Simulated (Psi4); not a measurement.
# C2H5BO: property calculation

System: C2H5BO.
Method: B3LYP/cc-pVDZ, RKS (Psi4 1.11).

The geometry comes from this level: PBE0-D4/def2-TZVP.

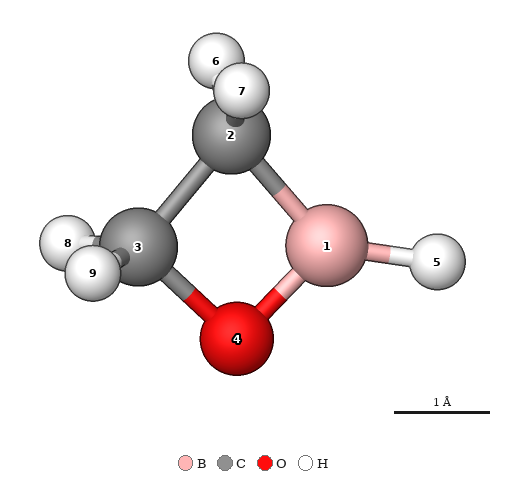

Figure 1. The structure (ball-and-stick view, seen at a tilt; atoms are numbered from 1 in the order of the input).

The input (job.dat):
```
memory 1600 MB

molecule geom {
  0 1
  B     -0.402600     0.301700    -1.082000
  C      0.506000     0.617000     0.171000
  C     -0.098600    -0.719600     0.617700
  O     -0.884800    -0.878500    -0.596200
  H     -0.697000     0.772800    -2.139500
  H      0.236300     1.479000     0.782200
  H      1.586200     0.614100     0.021000
  H     -0.757600    -0.681300     1.487200
  H      0.600600    -1.551500     0.721500
  symmetry c1
}

set {
  basis cc-pVDZ
  puream true
  scf_type pk
  dft_radial_points 99
  dft_spherical_points 590
}

energy_value, wavefunction = energy('b3lyp', return_wfn=True)
oeprop(wavefunction, 'DIPOLE', 'QUADRUPOLE', 'MULLIKEN_CHARGES', 'LOWDIN_CHARGES', title='B3LYP')
```

Run on 1 thread of Intel Xeon (Sapphire Rapids), 16 GiB of memory available, shared host.

Launched with:
```bash
psi4 job.dat job.out -n 1
```

The program's output:
```
Psi4 1.11 release

   => Loading Basis Set <=

    Name: CC-PVDZ
    Role: ORBITAL
    Keyword: BASIS

         ---------------------------------------------------------
                                   SCF
                              RKS Reference
                        1 Threads,   1525 MiB Core
         ---------------------------------------------------------

  ==> Geometry <==

    Molecular point group: c1
    Full point group: C1

    Geometry (in Angstrom), charge = 0, multiplicity = 1:

       Center              X                  Y                   Z               Mass
    ------------   -----------------  -----------------  -----------------  -----------------
         B           -0.175636955277     0.503743097353    -0.883856760875    11.009305360000
         C            0.732963044723     0.819043097353     0.369143239125    12.000000000000
         C            0.128363044723    -0.517556902647     0.815843239125    12.000000000000
         O           -0.657836955277    -0.676456902647    -0.398056760875    15.994914619570
         H           -0.470036955277     0.974843097353    -1.941356760875     1.007825032230
         H            0.463263044723     1.681043097353     0.980343239125     1.007825032230
         H            1.813163044723     0.816143097353     0.219143239125     1.007825032230
         H           -0.530636955277    -0.479256902647     1.685343239125     1.007825032230
         H            0.827563044723    -1.349456902647     0.919643239125     1.007825032230

  Running in c1 symmetry.

  Rotational constants: A =      0.46813  B =      0.39182  C =      0.23205 [cm^-1]
  Rotational constants: A =  14034.26866  B =  11746.36560  C =   6956.63122 [MHz]
  Nuclear repulsion =  111.713007567236517

  Charge       = 0
  Multiplicity = 1
  Electrons    = 30
  Nalpha       = 15
  Nbeta        = 15

  ==> Algorithm <==

  SCF Algorithm Type is PK.
  DIIS enabled.
  MOM disabled.
  Fractional occupation disabled.
  Guess Type is SAD.
  Energy threshold   = 1.00e-06
  Density threshold  = 1.00e-06
  Integral threshold = 1.00e-12

  ==> Primary Basis <==

  Basis Set: CC-PVDZ
    Blend: CC-PVDZ
    Number of shells: 39
    Number of basis functions: 81
    Number of Cartesian functions: 85
    Spherical Harmonics?: true
    Max angular momentum: 2

  ==> DFT Potential <==

   => LibXC <=

    Version 7.1.2

   => Composite Functional: B3LYP <=

    B3LYP Hyb-GGA Exchange-Correlation Functional

    Deriv               =              1
    GGA                 =           TRUE
    Meta                =          FALSE

    Exchange Hybrid     =           TRUE
    MP2 Hybrid          =          FALSE

   => Exchange Functionals <=

    0.0800   Slater exchange
    0.7200         Becke 88

   => Exact (HF) Exchange <=

    0.2000               HF

   => Correlation Functionals <=

    0.1900   Vosko, Wilk & Nusair (VWN5_RPA)
    0.8100   Lee, Yang & Parr

   => LibXC Density Thresholds  <==

    XC_HYB_GGA_XC_B3LYP:  1.00E-15

   => Molecular Quadrature <=

    Radial Scheme          =       TREUTLER
    Pruning Scheme         =           NONE
    Nuclear Scheme         =       TREUTLER

    Blocking Scheme        =         OCTREE
    BS radius alpha        =              1
    Pruning alpha          =              1
    Radial Points          =             99
    Spherical Points       =            590
    Total Points           =         495642
    Total Blocks           =           3541
    Max Points             =            256
    Max Functions          =             81
    Weights Tolerance      =       1.00E-15

  ==> Integral Setup <==

  Using in-core PK algorithm.
   Calculation information:
      Number of atoms:                   9
      Number of AO shells:              39
      Number of primitives:            113
      Number of atomic orbitals:        85
      Number of basis functions:        81

      Integral cutoff                 1.00e-12
      Number of threads:                 1

  Performing in-core PK
  Using 11032362 doubles for integral storage.
  We computed 304460 shell quartets total.
  Whereas there are 304590 unique shell quartets.

  ==> DiskJK: Disk-Based J/K Matrices <==

    J tasked:                  Yes
    K tasked:                  Yes
    wK tasked:                  No
    Memory [MiB]:              328
    Schwarz Cutoff:          1E-12

  Cached 50.0% of DFT collocation blocks in 0.537 [GiB].

  Minimum eigenvalue in the overlap matrix is 5.7771601910E-03.
  Reciprocal condition number of the overlap matrix is 9.8720704142E-04.
    Using symmetric orthogonalization.

  ==> Pre-Iterations <==

  SCF Guess: Superposition of Atomic Densities via on-the-fly atomic UHF (no occupation information).

   -------------------------
    Irrep   Nso     Nmo
   -------------------------
     A         81      81
   -------------------------
    Total      81      81
   -------------------------

  ==> Iterations <==

                        Total Energy        Delta E     RMS |[F,P]|

   @RKS iter SAD:  -178.85207849293909   -1.78852e+02   0.00000e+00
   @RKS iter   1:  -179.03478087225554   -1.82702e-01   9.01109e-03 ADIIS/DIIS
   @RKS iter   2:  -178.84936767258674    1.85413e-01   1.19603e-02 ADIIS/DIIS
   @RKS iter   3:  -179.30004553614637   -4.50678e-01   2.02767e-03 ADIIS/DIIS
   @RKS iter   4:  -179.30965273746028   -9.60720e-03   8.14545e-04 ADIIS/DIIS
   @RKS iter   5:  -179.31137210087451   -1.71936e-03   1.06573e-04 ADIIS/DIIS
   @RKS iter   6:  -179.31140574569147   -3.36448e-05   4.12344e-05 DIIS
   @RKS iter   7:  -179.31141128593123   -5.54024e-06   6.84474e-06 DIIS
   @RKS iter   8:  -179.31141142734904   -1.41418e-07   2.37185e-06 DIIS
   @RKS iter   9:  -179.31141144619949   -1.88504e-08   1.60472e-07 DIIS
  Energy and wave function converged.

  ==> Post-Iterations <==

   Electrons on quadrature grid:
      Ntotal   =   30.0000005242 ; deviation = 5.242e-07

    Orbital Energies [Eh]
    ---------------------

    Doubly Occupied:

       1A    -19.154946     2A    -10.245207     3A    -10.170551
       4A     -6.774536     5A     -1.049561     6A     -0.741422
       7A     -0.633391     8A     -0.492010     9A     -0.488695
      10A     -0.472908    11A     -0.406347    12A     -0.379705
      13A     -0.327944    14A     -0.320667    15A     -0.292995

    Virtual:

      16A     -0.003006    17A      0.064689    18A      0.085594
      19A      0.091720    20A      0.112461    21A      0.156352
      22A      0.171799    23A      0.198907    24A      0.208745
      25A      0.293263    26A      0.303701    27A      0.328218
      28A      0.390465    29A      0.421495    30A      0.451636
      31A      0.488155    32A      0.522379    33A      0.565357
      34A      0.590429    35A      0.613361    36A      0.626316
      37A      0.643427    38A      0.671677    39A      0.696060
      40A      0.703026    41A      0.778579    42A      0.830069
      43A      0.849413    44A      0.985043    45A      1.045675
      46A      1.114099    47A      1.151882    48A      1.160773
      49A      1.186307    50A      1.208623    51A      1.240180
      52A      1.292716    53A      1.476501    54A      1.509173
      55A      1.559846    56A      1.584729    57A      1.629463
      58A      1.634465    59A      1.648354    60A      1.684099
      61A      1.713708    62A      1.776415    63A      1.781717
      64A      1.895548    65A      1.907354    66A      1.919503
      67A      2.034831    68A      2.071147    69A      2.090572
      70A      2.135422    71A      2.320370    72A      2.372383
      73A      2.427294    74A      2.449677    75A      2.557361
      76A      2.568591    77A      2.903038    78A      2.990443
      79A      3.056835    80A      3.183899    81A      3.262566

    Final Occupation by Irrep:
              A
    DOCC [    15 ]
    NA   [    15 ]
    NB   [    15 ]

  @RKS Final Energy:  -179.31141144619949

   => Energetics <=

    Nuclear Repulsion Energy =            111.7130075672365166
    One-Electron Energy =                -463.3616737673929720
    Two-Electron Energy =                 192.9057449520393561
    DFT Exchange-Correlation Energy =     -20.5684901980823867
    Empirical Dispersion Energy =           0.0000000000000000
    VV10 Nonlocal Energy =                  0.0000000000000000
    Total Energy =                       -179.3114114461994859

Computation Completed

Properties will be evaluated at   0.000000,   0.000000,   0.000000 [a0]

Properties computed using the SCF density matrix

 Multipole Moments:

 ------------------------------------------------------------------------------------
     Multipole            Electronic (a.u.)      Nuclear  (a.u.)        Total (a.u.)
 ------------------------------------------------------------------------------------

 L = 1.  Multiply by 2.5417464519 to convert [e a0] to [Debye]
 Dipole X            :         -1.7442239            2.1361301            0.3919062
 Dipole Y            :         -0.9003364            1.0569104            0.1565741
 Dipole Z            :         -2.0703814            2.5875966            0.5172152
 Magnitude           :                                                    0.6675459

 ------------------------------------------------------------------------------------

	total time  =         26 seconds =       0.43 minutes

Properties will be evaluated at   0.000000,   0.000000,   0.000000 [a0]

Properties computed using the B3LYP density matrix

 Multipole Moments:

 ------------------------------------------------------------------------------------
     Multipole            Electronic (a.u.)      Nuclear  (a.u.)        Total (a.u.)
 ------------------------------------------------------------------------------------

 L = 1.  Multiply by 2.5417464519 to convert [e a0] to [Debye]
 Dipole X            :         -1.7442239            2.1361301            0.3919062
 Dipole Y            :         -0.9003364            1.0569104            0.1565741
 Dipole Z            :         -2.0703814            2.5875966            0.5172152
 Magnitude           :                                                    0.6675459

 L = 2.  Multiply by 1.3450342976 to convert [e a0^2] to [Debye ang]
 Quadrupole XX       :        -59.8555062           41.5245295          -18.3309767
 Quadrupole XY       :        -26.9617901           25.9218963           -1.0398938
 Quadrupole XZ       :        -24.8355477           24.1174076           -0.7181401
 Quadrupole YY       :        -79.5566975           60.9036292          -18.6530684
 Quadrupole YZ       :         10.1154945          -10.3769512           -0.2614567
 Quadrupole ZZ       :        -84.1186944           65.8822076          -18.2364869
 Traceless XX        :         14.6547932          -14.5789259            0.0758673
 Traceless YY        :         -5.0463982            4.8001738           -0.2462244
 Traceless ZZ        :         -9.6083951            9.7787522            0.1703571

 ------------------------------------------------------------------------------------
  Mulliken Charges: (a.u.)
   Center  Symbol    Alpha    Beta     Spin     Total
       1     B     2.46269  2.46269  0.00000  0.07462
       2     C     3.04486  3.04486  0.00000 -0.08972
       3     C     2.91549  2.91549  0.00000  0.16902
       4     O     4.08704  4.08704  0.00000 -0.17409
       5     H     0.52989  0.52989  0.00000 -0.05978
       6     H     0.49122  0.49122  0.00000  0.01756
       7     H     0.49122  0.49122  0.00000  0.01757
       8     H     0.48879  0.48879  0.00000  0.02241
       9     H     0.48880  0.48880  0.00000  0.02240

   Total alpha = 15.00000, Total beta = 15.00000, Total charge = -0.00000

  Lowdin Charges: (a.u.)
   Center  Symbol    Alpha    Beta     Spin     Total
       1     B     2.61042  2.61042  0.00000 -0.22083
       2     C     3.03537  3.03537  0.00000 -0.07073
       3     C     2.96844  2.96844  0.00000  0.06313
       4     O     3.92780  3.92780  0.00000  0.14441
       5     H     0.52066  0.52066  0.00000 -0.04131
       6     H     0.47973  0.47973  0.00000  0.04054
       7     H     0.47973  0.47973  0.00000  0.04054
       8     H     0.48893  0.48893  0.00000  0.02213
       9     H     0.48894  0.48894  0.00000  0.02213

  Total alpha = 15.00000, Total beta = 15.00000, Total charge = -0.00000

    Psi4 run time: 0:00:25.95
```

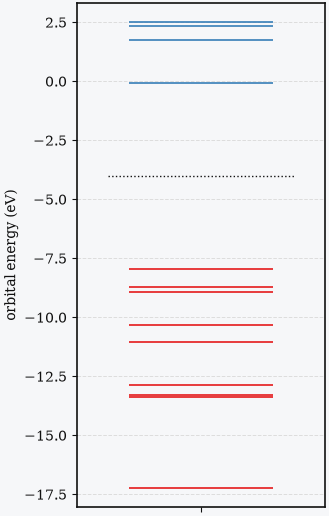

Figure 2. Orbital energies near the frontier; the dotted line parts filled from empty levels, and levels within 0.02 eV of each other stand side by side. Highest filled −7.97 eV, lowest empty −0.08 eV, 7.89 eV apart.

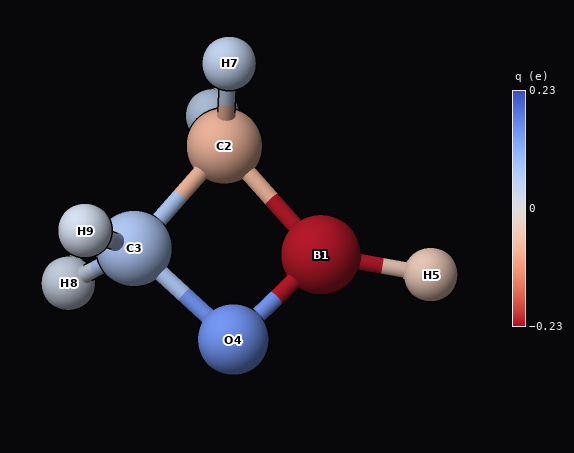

Figure 3. Löwdin charges, as the colour of each atom (ball-and-stick view, seen at a tilt; atoms are numbered from 1 in the order of the input). By element: B −0.22, C −0.07 to +0.06, O +0.14 and H −0.04 to +0.04 e.

Results in brief:

```json
{"quantity": "outcome", "value": "converged"}
{"quantity": "total energy", "value": "−179.311411 hartree"}
{"quantity": "basis functions", "value": "81"}
{"quantity": "HOMO", "value": "−7.97 eV"}
{"quantity": "LUMO", "value": "−0.08 eV"}
{"quantity": "dipole moment", "value": "1.70 D"}
{"quantity": "wall time", "value": "27 s"}
{"quantity": "peak memory", "value": "0.9 GiB"}
```
